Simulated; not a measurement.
## TbCd$_{2}$: single-point calculation (part 2 of 3)

TbCd$_{2}$ (P6/mmm, 6 atoms in the cell); DFT PBE+U, scalar-relativistic, plane waves, PAW, Ueff = 5 eV on Tb f; cutoff 420 eV, 8×4×6 k-mesh, Gaussian smearing of 0.05 eV, collinear spins. The run did not end well. It belongs to a series of runs on one base structure; here: antiferromagnetic, doubled cell, propagation vector (0, 1/2, 0). The run did not end well; see the last part.

Geometry of the input (Å; fractional positions):
```
4.2480  0.0000  0.0000
-4.2480  7.3578  0.0000
0.0000  0.0000  4.5996
Tb 0.0000  0.0000  0.0000
Cd 0.3333  0.3333  0.5000
Cd 0.6667  0.1667  0.5000
Tb 0.0000  0.5000  0.0000
Cd 0.3333  0.8333  0.5000
Cd 0.6667  0.6667  0.5000
```

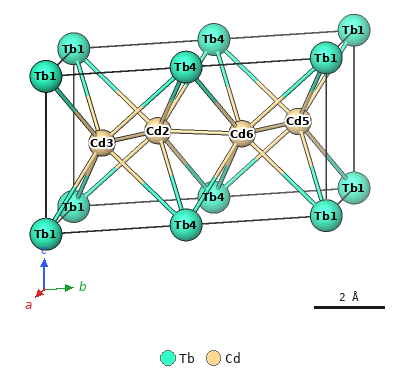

Figure 1. The input geometry (ball-and-stick view of the cell of the calculation, seen slightly off an axis; atoms are numbered from 1 in the order of the input). An atom can appear more than once, as a periodic image.

The program's output, continued:
```
SCF iter   1: F=—  HF=-52903.167449 eV  |F-HF|=—  |Δ(HF+E_count)|=         —  Δρ=9.45e-4 (↑9.45e-4 ↓9.45e-4)  dr2=6.48e-3  dr2_m=3.84e-4  M=0.000 μB ∫|m|=12.879 μB  β_m=0.30  ethr=5.94e-6  ⟨swp⟩=2.6  Hψ=62502  notcnv=0
preconditioner: auto → Kerker (q_TF=auto, 2.640 Å⁻¹)  [metal: Δε(μ)=0.011 eV  Ē_g=12.461 eV  σ=0.050 eV  W_gap=0.12  n_scr=38 (ndim 8)  ℏωp=28.0 eV  f_vac=0.000  D(μ)=7.17/eV (n_scr^D=62)]
spin=Collinear: Kerker preconditioning applied to the charge; magnetization (m = ρ↑ − ρ↓) channel mixes plain (no charge-response kernel on spin).
SCF iter   2: F=—  HF=-52903.167581 eV  |F-HF|=—  |Δ(HF+E_count)|=   1.31e-4  Δρ=7.58e-4 (↑7.58e-4 ↓7.57e-4)  dr2=4.49e-3  dr2_m=2.45e-4  M=0.000 μB ∫|m|=12.876 μB  β_m=0.52  ethr=5.49e-6  ⟨swp⟩=1.0  Hψ=11232  notcnv=0
SCF iter   3: F=—  HF=-52903.167805 eV  |F-HF|=—  |Δ(HF+E_count)|=   2.24e-4  Δρ=1.96e-4 (↑1.96e-4 ↓1.96e-4)  dr2=3.87e-4  dr2_m=1.28e-5  M=0.000 μB ∫|m|=12.865 μB  β_m=0.82  ethr=3.81e-6  ⟨swp⟩=2.0  Hψ=17096  notcnv=0
SCF iter   4: F=—  HF=-52903.167845 eV  |F-HF|=—  |Δ(HF+E_count)|=   4.01e-5  Δρ=6.32e-5 (↑6.01e-5 ↓6.32e-5)  dr2=1.54e-5  dr2_m=1.20e-6  M=0.000 μB ∫|m|=12.857 μB  β_m=0.79  ethr=3.28e-7  ⟨swp⟩=2.0  Hψ=17138  notcnv=0
SCF iter   5: F=—  HF=-52903.167858 eV  |F-HF|=—  |Δ(HF+E_count)|=   1.35e-5  Δρ=3.83e-5 (↑3.57e-5 ↓3.83e-5)  dr2=4.88e-6  dr2_m=5.71e-7  M=0.000 μB ∫|m|=12.855 μB  β_m=0.74  ethr=1.31e-8  ⟨swp⟩=2.0  Hψ=18052  notcnv=0
SCF iter   6: F=—  HF=-52903.167862 eV  |F-HF|=—  |Δ(HF+E_count)|=   3.93e-6  Δρ=1.77e-5 (↑1.77e-5 ↓1.77e-5)  dr2=4.27e-7  dr2_m=2.73e-7  M=0.000 μB ∫|m|=12.854 μB  β_m=0.87  ethr=4.13e-9  ⟨swp⟩=2.0  Hψ=17444  notcnv=0
SCF iter   7: F=—  HF=-52903.167870 eV  |F-HF|=—  |Δ(HF+E_count)|=   7.78e-6  Δρ=1.30e-5 (↑1.30e-5 ↓1.30e-5)  dr2=3.98e-7  dr2_m=9.31e-8  M=0.000 μB ∫|m|=12.853 μB  β_m=0.93  ethr=8.47e-11  ⟨swp⟩=7.8  Hψ=52197  notcnv=0
SCF iter   8: F=—  HF=-52903.167873 eV  |F-HF|=—  |Δ(HF+E_count)|=   3.30e-6  Δρ=7.72e-6 (↑7.71e-6 ↓7.72e-6)  dr2=2.25e-7  dr2_m=2.28e-8  M=0.000 μB ∫|m|=12.854 μB  β_m=0.97  ethr=3.37e-10  ⟨swp⟩=3.0  Hψ=17876  notcnv=0
SCF iter   9: F=—  HF=-52903.167874 eV  |F-HF|=—  |Δ(HF+E_count)|=   9.20e-7  Δρ=4.37e-6 (↑4.37e-6 ↓4.10e-6)  dr2=6.28e-8  dr2_m=5.24e-9  M=0.000 μB ∫|m|=12.854 μB  β_m=0.98  ethr=8.47e-11  ⟨swp⟩=4.1  Hψ=49146  notcnv=0
SCF iter  10: F=—  HF=-52903.167875 eV  |F-HF|=—  |Δ(HF+E_count)|=   6.06e-7  Δρ=3.23e-6 (↑3.23e-6 ↓3.11e-6)  dr2=2.68e-8  dr2_m=3.94e-9  M=0.000 μB ∫|m|=12.854 μB  β_m=0.99  ethr=5.32e-11  ⟨swp⟩=6.0  Hψ=40112  notcnv=0
SCF iter  11: F=—  HF=-52903.167875 eV  |F-HF|=—  |Δ(HF+E_count)|=   4.55e-7  Δρ=2.83e-6 (↑2.83e-6 ↓2.81e-6)  dr2=1.60e-8  dr2_m=3.24e-9  M=0.000 μB ∫|m|=12.854 μB  β_m=1.00  ethr=2.27e-11  ⟨swp⟩=5.0  Hψ=38196  notcnv=0
SCF iter  12: F=—  HF=-52903.167876 eV  |F-HF|=—  |Δ(HF+E_count)|=   4.46e-7  Δρ=2.17e-6 (↑2.16e-6 ↓2.17e-6)  dr2=2.82e-9  dr2_m=2.93e-9  M=0.000 μB ∫|m|=12.854 μB  β_m=1.00  ethr=1.36e-11  ⟨swp⟩=4.0  Hψ=30155  notcnv=0
SCF iter  13: F=—  HF=-52903.167876 eV  |F-HF|=—  |Δ(HF+E_count)|=   6.86e-7  Δρ=2.13e-6 (↑2.13e-6 ↓2.13e-6)  dr2=2.27e-9  dr2_m=2.89e-9  M=0.000 μB ∫|m|=12.854 μB  β_m=1.00  ethr=2.39e-12  ⟨swp⟩=4.9  Hψ=30188  notcnv=0
SCF iter  14: F=—  HF=-52903.167877 eV  |F-HF|=—  |Δ(HF+E_count)|=   2.87e-7  Δρ=2.12e-6 (↑2.12e-6 ↓2.11e-6)  dr2=2.11e-9  dr2_m=2.88e-9  M=0.000 μB ∫|m|=12.854 μB  β_m=1.00  ethr=1.92e-12  ⟨swp⟩=3.5  Hψ=27601  notcnv=0
SCF iter  15: F=—  HF=-52903.167878 eV  |F-HF|=—  |Δ(HF+E_count)|=   9.66e-7  Δρ=2.12e-6 (↑2.12e-6 ↓2.11e-6)  dr2=2.11e-9  dr2_m=2.88e-9  M=0.000 μB ∫|m|=12.854 μB  β_m=1.00  ethr=1.79e-12  ⟨swp⟩=4.2  Hψ=29998  notcnv=0
SCF iter  16: F=—  HF=-52903.167878 eV  |F-HF|=—  |Δ(HF+E_count)|=   7.95e-7  Δρ=2.12e-6 (↑2.12e-6 ↓2.11e-6)  dr2=2.13e-9  dr2_m=2.88e-9  M=0.000 μB ∫|m|=12.854 μB  β_m=0.10  ethr=1.79e-12  ⟨swp⟩=4.7  Hψ=31275  notcnv=0
SCF iter  17: F=—  HF=-52903.167880 eV  |F-HF|=—  |Δ(HF+E_count)|=   1.27e-6  Δρ=2.11e-6 (↑2.11e-6 ↓2.11e-6)  dr2=2.08e-9  dr2_m=2.87e-9  M=0.000 μB ∫|m|=12.854 μB  β_m=0.11  ethr=1.79e-12  ⟨swp⟩=4.8  Hψ=34875  notcnv=0
SCF iter  18: F=—  HF=-52903.167883 eV  |F-HF|=—  |Δ(HF+E_count)|=   3.16e-6  Δρ=2.11e-6 (↑2.11e-6 ↓2.11e-6)  dr2=2.08e-9  dr2_m=2.86e-9  M=0.000 μB ∫|m|=12.854 μB  β_m=0.27  ethr=1.76e-12  ⟨swp⟩=5.7  Hψ=38508  notcnv=0
SCF iter  19: F=—  HF=-52903.167890 eV  |F-HF|=—  |Δ(HF+E_count)|=   7.02e-6  Δρ=2.13e-6 (↑2.13e-6 ↓2.12e-6)  dr2=2.16e-9  dr2_m=2.90e-9  M=0.000 μB ∫|m|=12.854 μB  β_m=0.11  ethr=1.76e-12  ⟨swp⟩=6.2  Hψ=44732  notcnv=0
SCF iter  20: F=—  HF=-52903.167897 eV  |F-HF|=—  |Δ(HF+E_count)|=   6.88e-6  Δρ=2.53e-6 (↑2.53e-6 ↓2.53e-6)  dr2=4.70e-9  dr2_m=3.99e-9  M=0.000 μB ∫|m|=12.854 μB  β_m=1.00  ethr=1.76e-12  ⟨swp⟩=6.1  Hψ=45057  notcnv=0
SCF iter  21: F=—  HF=-52903.167923 eV  |F-HF|=—  |Δ(HF+E_count)|=   2.58e-5  Δρ=5.14e-6 (↑5.14e-6 ↓5.13e-6)  dr2=1.81e-8  dr2_m=1.73e-8  M=0.000 μB ∫|m|=12.854 μB  β_m=0.76  ethr=1.76e-12  ⟨swp⟩=8.0  Hψ=52728  notcnv=0  recentre
SCF iter  22: F=—  HF=-52903.167923 eV  |F-HF|=—  |Δ(HF+E_count)|=   2.08e-7  Δρ=5.43e-6 (↑5.43e-6 ↓5.42e-6)  dr2=2.01e-8  dr2_m=1.94e-8  M=0.000 μB ∫|m|=12.854 μB  β_m=0.18  ethr=1.76e-12  ⟨swp⟩=3.1  Hψ=25552  notcnv=0
SCF iter  23: F=—  HF=-52903.167943 eV  |F-HF|=—  |Δ(HF+E_count)|=   1.99e-5  Δρ=9.84e-6 (↑9.74e-6 ↓9.84e-6)  dr2=1.57e-7  dr2_m=3.96e-8  M=0.000 μB ∫|m|=12.854 μB  β_m=1.00  ethr=1.76e-12  ⟨swp⟩=7.9  Hψ=52810  notcnv=0
SCF iter  24: F=—  HF=-52903.167883 eV  |F-HF|=—  |Δ(HF+E_count)|=   5.96e-5  Δρ=2.15e-6 (↑2.15e-6 ↓2.15e-6)  dr2=2.27e-9  dr2_m=2.97e-9  M=0.000 μB ∫|m|=12.854 μB  β_m=0.47  ethr=1.76e-12  ⟨swp⟩=3.8  Hψ=60810  notcnv=0
SCF iter  25: F=—  HF=-52903.167912 eV  |F-HF|=—  |Δ(HF+E_count)|=   2.93e-5  Δρ=3.58e-6 (↑3.58e-6 ↓3.57e-6)  dr2=1.01e-8  dr2_m=8.37e-9  M=0.000 μB ∫|m|=12.854 μB  β_m=1.00  ethr=1.76e-12  ⟨swp⟩=8.0  Hψ=53413  notcnv=0
SCF iter  26: F=—  HF=-52903.167920 eV  |F-HF|=—  |Δ(HF+E_count)|=   7.80e-6  Δρ=2.22e-6 (↑2.22e-6 ↓2.22e-6)  dr2=2.90e-9  dr2_m=3.18e-9  M=0.000 μB ∫|m|=12.854 μB  β_m=1.00  ethr=1.76e-12  ⟨swp⟩=6.6  Hψ=45389  notcnv=0
SCF iter  27: F=—  HF=-52903.167887 eV  |F-HF|=—  |Δ(HF+E_count)|=   3.29e-5  Δρ=7.55e-6 (↑7.55e-6 ↓7.52e-6)  dr2=4.18e-8  dr2_m=3.75e-8  M=0.000 μB ∫|m|=12.854 μB  β_m=1.00  ethr=1.76e-12  ⟨swp⟩=8.0  Hψ=54203  notcnv=0  recentre
SCF iter  28: F=—  HF=-52903.167898 eV  |F-HF|=—  |Δ(HF+E_count)|=   1.09e-5  Δρ=8.59e-6 (↑8.59e-6 ↓8.57e-6)  dr2=5.49e-8  dr2_m=4.84e-8  M=0.000 μB ∫|m|=12.854 μB  β_m=0.02  ethr=1.76e-12  ⟨swp⟩=6.4  Hψ=45613  notcnv=0
SCF iter  29: F=—  HF=-52903.167866 eV  |F-HF|=—  |Δ(HF+E_count)|=   3.20e-5  Δρ=4.84e-5 (↑4.84e-5 ↓4.84e-5)  dr2=1.75e-6  dr2_m=1.54e-6  M=0.000 μB ∫|m|=12.854 μB  β_m=0.01  ethr=1.76e-12  ⟨swp⟩=7.1  Hψ=48575  notcnv=0  recentre
SCF iter  30: F=—  HF=-52903.167912 eV  |F-HF|=—  |Δ(HF+E_count)|=   4.61e-5  Δρ=6.43e-6 (↑6.40e-6 ↓6.43e-6)  dr2=7.41e-8  dr2_m=2.01e-8  M=0.000 μB ∫|m|=12.854 μB  β_m=0.05  ethr=1.76e-12  ⟨swp⟩=2.4  Hψ=48359  notcnv=0
SCF iter  31: F=—  HF=-52903.167957 eV  |F-HF|=—  |Δ(HF+E_count)|=   4.51e-5  Δρ=1.38e-5 (↑1.38e-5 ↓1.38e-5)  dr2=1.53e-7  dr2_m=1.18e-7  M=0.000 μB ∫|m|=12.854 μB  β_m=0.10  ethr=1.76e-12  ⟨swp⟩=9.7  Hψ=58442  notcnv=0  recentre
SCF iter  32: F=—  HF=-52903.167915 eV  |F-HF|=—  |Δ(HF+E_count)|=   4.27e-5  Δρ=4.52e-5 (↑4.52e-5 ↓4.51e-5)  dr2=1.52e-6  dr2_m=1.36e-6  M=0.000 μB ∫|m|=12.854 μB  β_m=0.14  ethr=1.76e-12  ⟨swp⟩=4.2  Hψ=31939  notcnv=0
SCF iter  33: F=—  HF=-52903.167982 eV  |F-HF|=—  |Δ(HF+E_count)|=   6.75e-5  Δρ=1.35e-5 (↑1.35e-5 ↓1.35e-5)  dr2=1.49e-7  dr2_m=1.22e-7  M=0.000 μB ∫|m|=12.854 μB  β_m=0.63  ethr=1.76e-12  ⟨swp⟩=5.1  Hψ=36231  notcnv=0
SCF iter  34: F=—  HF=-52903.167953 eV  |F-HF|=—  |Δ(HF+E_count)|=   2.92e-5  Δρ=5.75e-6 (↑5.75e-6 ↓5.75e-6)  dr2=2.50e-8  dr2_m=2.24e-8  M=0.000 μB ∫|m|=12.854 μB  β_m=0.40  ethr=1.76e-12  ⟨swp⟩=2.9  Hψ=55673  notcnv=0
SCF iter  35: F=—  HF=-52903.167984 eV  |F-HF|=—  |Δ(HF+E_count)|=   3.11e-5  Δρ=1.30e-5 (↑1.30e-5 ↓1.29e-5)  dr2=1.22e-7  dr2_m=1.10e-7  M=0.000 μB ∫|m|=12.854 μB  β_m=0.10  ethr=1.76e-12  ⟨swp⟩=8.1  Hψ=55072  notcnv=0  recentre
SCF iter  36: F=—  HF=-52903.167971 eV  |F-HF|=—  |Δ(HF+E_count)|=   1.25e-5  Δρ=3.17e-6 (↑3.16e-6 ↓3.17e-6)  dr2=1.05e-8  dr2_m=6.43e-9  M=0.000 μB ∫|m|=12.854 μB  β_m=0.43  ethr=1.76e-12  ⟨swp⟩=2.9  Hψ=50200  notcnv=0
SCF iter  37: F=—  HF=-52903.167887 eV  |F-HF|=—  |Δ(HF+E_count)|=   8.40e-5  Δρ=8.07e-6 (↑8.07e-6 ↓8.06e-6)  dr2=4.60e-8  dr2_m=4.28e-8  M=0.000 μB ∫|m|=12.854 μB  β_m=0.10  ethr=1.76e-12  ⟨swp⟩=9.9  Hψ=61275  notcnv=0  recentre
SCF iter  38: F=—  HF=-52903.168000 eV  |F-HF|=—  |Δ(HF+E_count)|=   1.13e-4  Δρ=3.08e-5 (↑3.08e-5 ↓3.07e-5)  dr2=6.94e-7  dr2_m=6.21e-7  M=0.000 μB ∫|m|=12.855 μB  β_m=0.18  ethr=1.76e-12  ⟨swp⟩=10.2  Hψ=63649  notcnv=0
SCF iter  39: F=—  HF=-52903.168053 eV  |F-HF|=—  |Δ(HF+E_count)|=   5.30e-5  Δρ=3.00e-5 (↑3.00e-5 ↓2.99e-5)  dr2=7.75e-7  dr2_m=5.66e-7  M=0.000 μB ∫|m|=12.855 μB  β_m=0.74  ethr=1.76e-12  ⟨swp⟩=5.4  Hψ=38161  notcnv=0
SCF iter  40: F=—  HF=-52903.167993 eV  |F-HF|=—  |Δ(HF+E_count)|=   6.01e-5  Δρ=9.02e-5 (↑9.02e-5 ↓8.98e-5)  dr2=5.88e-6  dr2_m=5.30e-6  M=0.000 μB ∫|m|=12.855 μB  β_m=0.48  ethr=1.76e-12  ⟨swp⟩=6.8  Hψ=40245  notcnv=0  recentre
SCF iter  41: F=—  HF=-52903.168003 eV  |F-HF|=—  |Δ(HF+E_count)|=   9.77e-6  Δρ=2.42e-5 (↑2.42e-5 ↓2.42e-5)  dr2=4.22e-7  dr2_m=3.92e-7  M=0.000 μB ∫|m|=12.854 μB  β_m=0.19  ethr=1.76e-12  ⟨swp⟩=6.2  Hψ=42110  notcnv=0
SCF iter  42: F=—  HF=-52903.168009 eV  |F-HF|=—  |Δ(HF+E_count)|=   5.77e-6  Δρ=3.24e-5 (↑3.24e-5 ↓3.24e-5)  dr2=7.70e-7  dr2_m=7.00e-7  M=0.000 μB ∫|m|=12.854 μB  β_m=0.88  ethr=1.76e-12  ⟨swp⟩=4.5  Hψ=30020  notcnv=0
SCF iter  43: F=—  HF=-52903.168077 eV  |F-HF|=—  |Δ(HF+E_count)|=   6.86e-5  Δρ=3.03e-6 (↑3.00e-6 ↓3.03e-6)  dr2=2.17e-8  dr2_m=5.65e-9  M=0.000 μB ∫|m|=12.855 μB  β_m=0.10  ethr=1.76e-12  ⟨swp⟩=3.6  Hψ=58130  notcnv=0
SCF iter  44: F=—  HF=-52903.168100 eV  |F-HF|=—  |Δ(HF+E_count)|=   2.29e-5  Δρ=3.23e-6 (↑3.17e-6 ↓3.23e-6)  dr2=1.43e-8  dr2_m=6.48e-9  M=0.000 μB ∫|m|=12.855 μB  β_m=0.97  ethr=1.76e-12  ⟨swp⟩=8.0  Hψ=53463  notcnv=0
SCF iter  45: F=—  HF=-52903.168123 eV  |F-HF|=—  |Δ(HF+E_count)|=   2.29e-5  Δρ=4.10e-5 (↑4.10e-5 ↓4.08e-5)  dr2=1.21e-6  dr2_m=1.10e-6  M=0.000 μB ∫|m|=12.855 μB  β_m=0.99  ethr=1.76e-12  ⟨swp⟩=9.8  Hψ=59473  notcnv=0  recentre
SCF iter  46: F=—  HF=-52903.168105 eV  |F-HF|=—  |Δ(HF+E_count)|=   1.85e-5  Δρ=8.36e-6 (↑8.33e-6 ↓8.36e-6)  dr2=5.06e-8  dr2_m=4.58e-8  M=0.000 μB ∫|m|=12.855 μB  β_m=0.99  ethr=1.76e-12  ⟨swp⟩=4.0  Hψ=60650  notcnv=0
SCF iter  47: F=—  HF=-52903.168126 eV  |F-HF|=—  |Δ(HF+E_count)|=   2.12e-5  Δρ=1.18e-5 (↑1.17e-5 ↓1.18e-5)  dr2=1.02e-7  dr2_m=9.04e-8  M=0.000 μB ∫|m|=12.855 μB  β_m=1.00  ethr=1.76e-12  ⟨swp⟩=8.0  Hψ=52479  notcnv=0
SCF iter  48: F=—  HF=-52903.168129 eV  |F-HF|=—  |Δ(HF+E_count)|=   3.38e-6  Δρ=2.13e-5 (↑2.13e-5 ↓2.12e-5)  dr2=3.27e-7  dr2_m=2.96e-7  M=0.000 μB ∫|m|=12.855 μB  β_m=0.39  ethr=1.76e-12  ⟨swp⟩=4.1  Hψ=29478  notcnv=0  recentre
SCF iter  49: F=—  HF=-52903.168107 eV  |F-HF|=—  |Δ(HF+E_count)|=   2.18e-5  Δρ=2.03e-5 (↑2.03e-5 ↓2.03e-5)  dr2=2.89e-7  dr2_m=2.73e-7  M=0.000 μB ∫|m|=12.855 μB  β_m=0.64  ethr=1.76e-12  ⟨swp⟩=5.1  Hψ=32600  notcnv=0
SCF iter  50: F=—  HF=-52903.168080 eV  |F-HF|=—  |Δ(HF+E_count)|=   2.71e-5  Δρ=2.55e-5 (↑2.55e-5 ↓2.54e-5)  dr2=4.58e-7  dr2_m=4.28e-7  M=0.000 μB ∫|m|=12.855 μB  β_m=0.10  ethr=1.76e-12  ⟨swp⟩=5.1  Hψ=31209  notcnv=0
SCF iter  51: F=—  HF=-52903.168103 eV  |F-HF|=—  |Δ(HF+E_count)|=   2.32e-5  Δρ=3.43e-6 (↑3.42e-6 ↓3.43e-6)  dr2=2.72e-8  dr2_m=5.40e-9  M=0.000 μB ∫|m|=12.855 μB  β_m=0.08  ethr=1.76e-12  ⟨swp⟩=3.8  Hψ=51146  notcnv=0
```

The PBE+U single point behind this (6 atoms in its input) was stopped at its time limit after 5.7 min of wall time on 4 threads of Arm Neoverse V2, with a peak memory of 3 GiB. Command: `dft run input.yaml --threads 4 --pin off --max-ram 9216MiB --backend cpu --events-out ev --progress --plain --runs-dir out`. The host was shared, and the program was a development build.
